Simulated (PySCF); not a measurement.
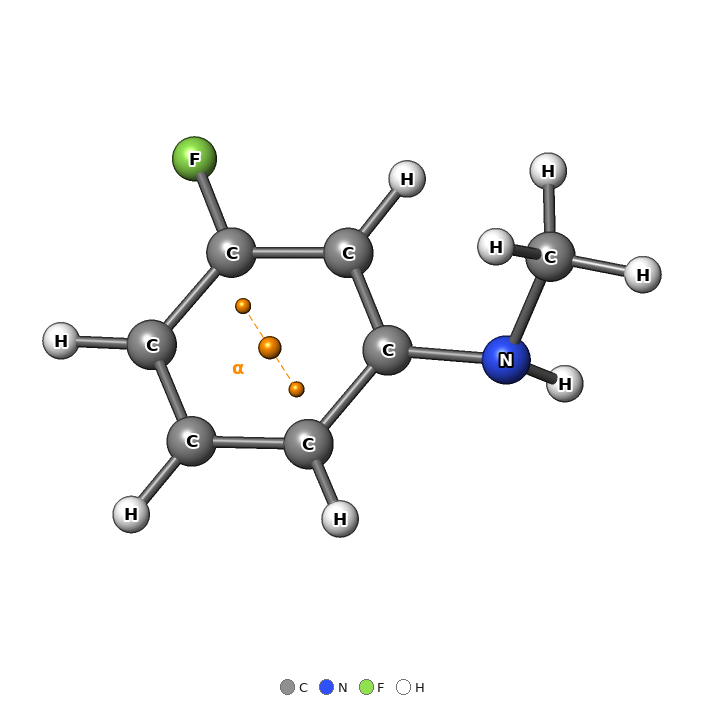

The small points mark where nucleus-independent chemical shifts (NICS) were computed: at the centre of each lettered ring and 1 Å above and below it. Geometry: an image of a reaction path computed with GFN2-xTB, not a minimum. Method: GIAO PBE0/pcSseg-1 NMR shielding, non-relativistic, gas phase (PySCF 2.14.0).

Give NICS(0), NICS(1) and the out-of-plane component NICS(1)zz for each ring (means of the two sides).

```
ring  members  NICS(0)  NICS(1)  NICS(1)zz
   α       C6    −10.6    −11.3      −27.4
```

Values in ppm.

What do the values say about the ring currents?

Answer. Ring α: diatropic, as in an aromatic ring. NICS is one index among several.

The PBE0/pcSseg-1 NMR shielding run behind this (17 atoms in its input) took 25 s of wall time on one thread of Arm Neoverse V1, with a peak memory of 0.87 GiB. The host was shared, so the time is rough.
